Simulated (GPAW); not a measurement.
# Collinear magnetic orders of 1 ML Cr on Au(111), fcc site, 3 substrate layers with GPAW

Does 1 ML Cr on Au(111), fcc site, 3 substrate layers prefer parallel or opposed moments, or none?

Method: PBE; plane waves with GPAW's PAW setups, scalar-relativistic, in GPAW 26.7.0.

### 1. Set-up

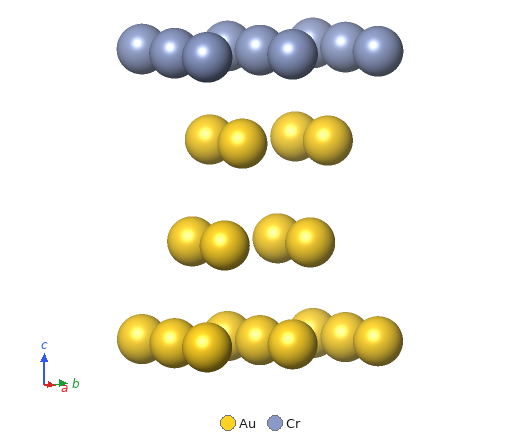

Start, viewed from the side, with the c axis up; gold yellow, chromium light blue. 2×2×1 cells are drawn. Some periodic images of atoms are drawn too.

The cell holds 4 atoms: 3 Au and 1 Cr. Its edges and angles: a = 2.878 Å, b = 2.878 Å, c = 20.852 Å, α = 90.0°, β = 90.0°, γ = 120.0°. pseudomorphic film on the substrate's lattice, hard-sphere layer spacings, unrelaxed, 14 A of vacuum. Vacuum lies along c.

### 2. Start 1: ferro +

The parallel start comes first: it fits the smallest cell, keeps the most symmetry and shows whether parallel moments form.

Input file order1.py:

```python
import json
import numpy as np
from ase import Atoms
from ase.parallel import paropen, parprint
from gpaw import GPAW

atoms = Atoms(['Au', 'Au', 'Au', 'Cr'],
    cell=[[2.877925, 0.0, 0.0],
         [-1.438962, 2.492356, 0.0],
         [0.0, 0.0, 20.851825]],
    scaled_positions=[[0.0, 0.0, 0.335702],
         [0.666667, 0.333333, 0.448393],
         [0.333333, 0.666667, 0.561084],
         [0.0, 0.0, 0.664298]],
    pbc=True,
    magmoms=[0.0, 0.0, 0.0, 2.5])
atoms.calc = GPAW(mode={'name': 'pw', 'ecut': 500},
    xc='PBE',
    kpts={'size': (14, 14, 1), 'gamma': True},
    occupations={'name': 'fermi-dirac', 'width': 0.05},
    convergence={'density': 1e-05, 'energy': 1e-05},
    maxiter=250,
    symmetry={'tolerance': 1e-4},
    txt='order1.txt')
e = atoms.get_potential_energy(force_consistent=True)
res = {'free_energy': e, 'energy_sigma0': atoms.get_potential_energy(), 'fermi_energy': atoms.calc.get_fermi_level()}
res['moments'] = atoms.get_magnetic_moments().tolist()
res['total'] = atoms.get_magnetic_moment()
parprint('site moments (muB):', np.round(res['moments'], 3))
parprint(f"total moment: {res['total']:.3f} muB")
parprint(f'free energy: {e:.6f} eV')
atoms.calc.write('order1.gpw')
with paropen('results.json', 'w') as f:
    json.dump(res, f)
```

The run is started by

```sh
$ OMP_NUM_THREADS=1 mpirun -n 4 gpaw python order1.py > order1.log
```

Numbers of over 12 decimals in the logs are rounded to 6 here.

Output:

```text
site moments (muB): [-0.018 -0.018  0.076  3.222]
total moment: 3.923 muB
free energy: -16.728959 eV

--- order1.txt ---
Input parameters:
  mode=PW(ecut=500),
  convergence={'density': 1e-05, 'energy': 1e-05},
  kpts=MonkhorstPack(size=(14, 14, 1), gamma=True),
  maxiter=250,
  occupations=Occupations(name='fermi-dirac', width=0.05),
  symmetry=Symmetry(tolerance=0.0001),
  xc=XC(name='PBE')

Diagonalizing LCAO Hamiltonian
Converting LCAO to pw mode

       Cr

        Au

           Au

       Au

Atoms  # Å, Bohr magnetons
|   | symbol |         x |        y |         z |    initial magnetic moments |
|---|--------|-----------|----------|-----------|-----------------------------|
| 0 |     Au |  0.000000 | 0.000000 |  6.999999 | ( 0.0000,  0.0000,  0.0000) |
| 1 |     Au |  1.438964 | 0.830785 |  9.349812 | ( 0.0000,  0.0000,  0.0000) |
| 2 |     Au | -0.000001 | 1.661571 | 11.699625 | ( 0.0000,  0.0000,  0.0000) |
| 3 |     Cr |  0.000000 | 0.000000 | 13.851826 | ( 0.0000,  0.0000,  2.5000) |

Unit cell  # Å
| periodic |         x |        y |         z |   lengths |     angles |
|----------|-----------|----------|-----------|-----------|------------|
|      yes |  2.877925 | 0.000000 |  0.000000 |  2.877925 |  90.000000 |
|      yes | -1.438962 | 2.492356 |  0.000000 |  2.877925 |  90.000000 |
|      yes |  0.000000 | 0.000000 | 20.851825 | 20.851825 | 119.999993 |

Number of symmetries: 6

BZ-sampling:
  Number of BZ points: 196
  Number of IBZ points: 24

  Monkhorst-Pack size: [14, 14, 1]
  Monkhorst-Pack shift: [0.035714, 0.035714, 0.0]

K-points  # in reciprocal-cell coordinates
|     |                                coordinates |     weight |
|-----|--------------------------------------------|------------|
|   0 | (  0.00000000,   0.00000000,   0.00000000) | 0.00510204 |
|   1 | (  0.07142857,   0.00000000,   0.00000000) | 0.03061224 |
|   2 | (  0.14285714,  -0.07142857,   0.00000000) | 0.03061224 |
|   3 | (  0.14285714,   0.00000000,   0.00000000) | 0.03061224 |
|   4 | (  0.21428571,  -0.07142857,   0.00000000) | 0.06122449 |
|   5 | (  0.21428571,   0.00000000,   0.00000000) | 0.03061224 |
|   6 | (  0.28571429,  -0.14285714,   0.00000000) | 0.03061224 |
|   7 | (  0.28571429,  -0.07142857,   0.00000000) | 0.06122449 |
|   8 | (  0.28571429,   0.00000000,   0.00000000) | 0.03061224 |
|   9 | (  0.35714286,  -0.14285714,   0.00000000) | 0.06122449 |
| ... |                                            |            |
|  23 | (  0.50000000,   0.50000000,   0.00000000) | 0.01530612 |

Plane wave coefficients: 3824
Cutoff: 500.0 eV

Spin-components: 2 (collinear spins)
Bands:           29
Projectors:      24
Spin-degeneracy: 1
Datatype:        complex128

Parallelization:
  kpt:    4
  domain: 1
  band:   1

Density:
  Valence electrons: 39.0
  Components: 2
  Grid points: [ 15  15 108]
  Charge: 0.0  # |e|

Potential:
  Grid points: [ 15  15 108]

species:
  Au:
    name:    Gold
    Z:       79.0
    valence: 11
    core:    68
    charge:  0.0  # [|e|]
    compensation charges:
      type: gauss
      rc: 0.42  # [Å]
      lmax: 2
    cutoffs:
      filter: 2.33  # [Å]
      core: 2.81  # [Å]
    projectors
    | kind |    occ | energy [eV] | rcut [Å] |
    |------|--------|-------------|----------|
    |   6s |  1.000 |      -5.728 |    1.323 |
    |   6p |  0.000 |      -0.775 |    1.323 |
    |   5d | 10.000 |      -6.891 |    1.323 |
    |    s |        |      21.484 |    1.323 |
    |    p |        |      26.436 |    1.323 |
    |    d |        |      20.321 |    1.323 |

    Using partial waves for Au as LCAO basis

  Cr:
    name:    Chromium
    Z:       24.0
    valence: 6
    core:    18
    charge:  0.0  # [|e|]
    compensation charges:
      type: gauss
      rc: 0.35  # [Å]
      lmax: 2
    cutoffs:
      filter: 2.14  # [Å]
      core: 3.04  # [Å]
    projectors
    | kind |    occ | energy [eV] | rcut [Å] |
    |------|--------|-------------|----------|
    |   4s |  1.000 |      -4.007 |    1.164 |
    |   4p |  0.000 |      -0.989 |    1.217 |
    |   3d |  5.000 |      -2.913 |    1.111 |
    |    s |        |      23.205 |    1.164 |
    |    p |        |      26.223 |    1.217 |
    |    d |        |      24.299 |    1.111 |

    Using partial waves for Cr as LCAO basis

Reference energy: -1578377.190778  # eV

eigensolver:
  PPCG
  Converge bands: occupied
  niter=2

density mixing:
  MSR1-Mixer
  Pratt-step length: 0.05
  Maximum mixing coefficient: 0.75
  Old densities: 10
  SVD Regularization: 0.005
  Good broyden scale: 1.0
  Trust region scale: 1.0
  Backstep threshold: 4.0
  History deletion threshold: 6.0
  Fourier metric: weight=20.0, sigma=0.015

occupation numbers:
  Fermi-Dirac:
    width: 0.0500  # eV

poisson solver:
  ecut: 4000.0  # eV

xc functional:
  name: PBE with 2 nearest neighbor stencil

convergence criteria:
- Maximum integral of absolute [dens]ity change: 1e-05 electrons / valence electron
- Maximum [total energy] change in last 3 cyles: 1e-05 eV / valence electron
- Maximum integral of absolute [eigenst]ate change: 4e-08 eV^2 / valence electron
maximum number of iterations: 250

SCF iterations
|iter     |      energy | eigst |  dens |  magmom |
|---------|-------------|-------|-------|---------|
|iter:   1|       0s |  -38.596615 | +0.03 |       |  +2.4830|
|iter:   2|       2s |  -90.745172 | +0.79 | -0.40 |  +2.3719|
|iter:   3|       4s |  -22.680115 | -0.05 | -0.35 |  +2.3522|
|iter:   4|       6s |  -17.382987 | -0.35 | -0.79 |  +2.3558|
|iter:   5|       8s |  -18.193705 | -1.45 | -0.94 |  +2.3915|
|iter:   6|      10s |  -16.689759 | -1.47 | -0.84 |  +2.4252|
|iter:   7|      12s |  -16.856965 | -1.95 | -1.23 |  +2.4813|
|iter:   8|      15s |  -16.625711 | -2.03 | -1.28 |  +2.5698|
|iter:   9|      17s |  -16.530166 | -1.93 | -1.43 |  +2.6731|
|iter:  10|      19s |  -16.656727 | -2.45 | -1.56 |  +2.8167|
|iter:  11|      21s |  -16.663298 | -2.63 | -1.48 |  +3.0087|
|iter:  12|      23s |  -16.706731 | -2.29 | -1.61 |  +3.2939|
|iter:  13|      25s |  -16.707469 | -2.59 | -1.80 |  +3.5277|
|iter:  14|      27s |  -16.721112 | -2.89 | -1.93 |  +3.7128|
|iter:  15|      29s |  -16.715314 | -3.24 | -2.08 |  +3.7932|
|iter:  16|      32s |  -16.717232 | -3.98 | -2.44 |  +3.8597|
|iter:  17|      34s |  -16.718068 | -4.54 | -2.85 |  +3.9018|
|iter:  18|      36s |  -16.718160 | -5.17 | -3.27 |  +3.9062|
|iter:  19|      38s |  -16.718214c| -5.44 | -3.41 |  +3.9187|
|iter:  20|      40s |  -16.718167c| -6.08 | -3.78 |  +3.9204|
|iter:  21|      42s |  -16.718171c| -6.49 | -3.87 |  +3.9226|
|iter:  22|      44s |  -16.718179c| -7.07 | -4.36 |  +3.9218|
|iter:  23|      47s |  -16.718168c| -7.25 | -4.18 |  +3.9228|
|iter:  24|      48s |  -16.718167c| -7.50c| -4.76 |  +3.9230|
|iter:  25|      49s |  -16.718167c| -7.89c| -5.18c|  +3.9229|

Converged in 25 steps
Energy contributions relative to reference atoms: (reference = -1578377.190778)

Energy contributions:
  Kinetic:         -20.281820
  Coulomb:          13.775208
  Zero:              0.532845
  External:          0.000000
  Xc:              -10.733608
  Entropy:          -0.021584
  Spinorbit:         0.000000
  ----------------------------
  Free energy:     -16.728959
  Extrapolated:    -16.718167

dipole moment: (-8.364435, -14.507205, 0.064961)  # |e|*Ang

Total magnetic moment: (0.000000, 0.000000, 3.922906)

Local magnetic moments
|        x |        y |         z |
|----------|----------|-----------|
| 0.000000 | 0.000000 | -0.017541 |  # Au   0
| 0.000000 | 0.000000 | -0.018065 |  # Au   1
| 0.000000 | 0.000000 |  0.075589 |  # Au   2
| 0.000000 | 0.000000 |  3.221951 |  # Cr   3

Fermi level: 1.714
Eigenvalues  # (at kpt = [0.000, 0.000, 0.000])
| band index |      eig [eV] | occ [0-1] |      eig [eV] | occ [0-1] |
|------------|---------------|-----------|---------------|-----------|
|          0 |        -7.794 |     1.000 |        -7.754 |     1.000 |
|        ... |               |           |               |           |
|         14 |        -1.248 |     1.000 |        -1.226 |     1.000 |
|         15 |        -1.248 |     1.000 |        -1.226 |     1.000 |
|         16 |        -0.496 |     1.000 |        -0.492 |     1.000 |
|         17 |        -0.496 |     1.000 |        -0.492 |     1.000 |
|         18 |        -0.342 |     1.000 |         0.534 |     1.000 |
|         19 |         0.527 |     1.000 |         1.969 |     0.006 |
|         20 |         0.527 |     1.000 |         2.820 |     0.000 |
|         21 |         0.560 |     1.000 |         3.396 |     0.000 |
|         22 |         1.547 |     0.966 |         3.396 |     0.000 |
|         23 |         1.547 |     0.966 |         4.873 |     0.000 |
|         24 |         1.622 |     0.864 |         4.874 |     0.000 |
|         25 |         5.810 |     0.000 |         6.162 |     0.000 |
|         26 |         6.260 |     0.000 |         6.381 |     0.000 |
|         27 |         7.708 |     0.000 |         7.884 |     0.000 |
|         28 |         8.017 |     0.000 |         8.367 |     0.000 |

No gap
No difference between direct/indirect transitions
```

Elapsed: 55 s, on 4 MPI ranks of Arm Neoverse V1, shared host; peak memory 0.94 GiB.

Spin moment in the augmentation sphere by atom:

| atom | spin moment in the augmentation sphere (μB) |
| --- | --- |
| Au1 | -0.02 |
| Au2 | -0.02 |
| Au3 | 0.08 |
| Cr4 | 3.22 |

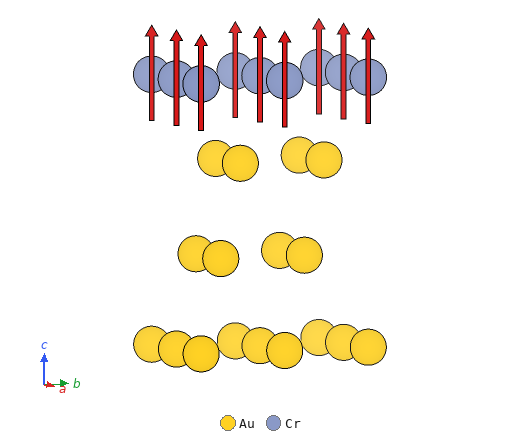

Spin moment in the augmentation sphere as arrows, the longest 3.22 μB. Up and down stand for the sign. Arrows give size and sign along the axis of quantisation, drawn up and down the page. 2×2×1 cells are drawn. Some periodic images of atoms are drawn too.

This step gave:

```yaml
magnetization: 3.923 μB
final_state: ferromagnetic
```

After 25 cycles the largest moment stands at 3.22 μB.

(Continued in part 2 of 2.)

[Logs and program files are shortened in this print: banners, set-up blocks, solver, clock and traceback lines can be left out without a mark of their own.]

[Logs are printed without paths, hosts, clocks, repeated set-up lines and the standing remarks that a program may print on its own settings, such as how far it seeks lower states.]

[Hosts, paths, dates, database ids (printed as entryN), source tags and the programs' standing remarks are cut or masked in the printed files.]

[Where a cell is said to come from a database of computed structures, the database is the Materials Project.]
